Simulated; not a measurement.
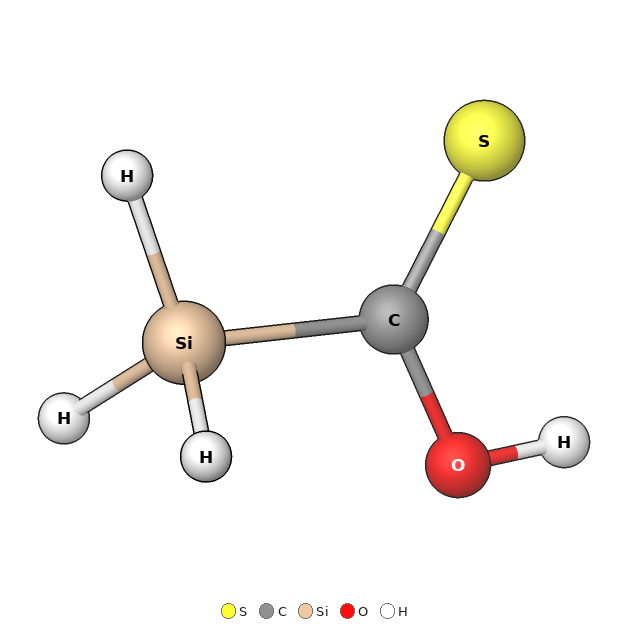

The geometry was computed by an optimisation with PBE0-D4/def2-TZVP. Method: RKS PBE-D4/def2-TZVPP.

What does the calculation give?

The species is CH₄OSSi.
- dispersion correction: −17.3 kJ/mol

The PBE-D4/def2-TZVPP run behind this (8 atoms in its input) took 1.5 s (wall time) on 4 threads of Arm Neoverse V1. The host was shared, so the time is rough. The program was a development build.
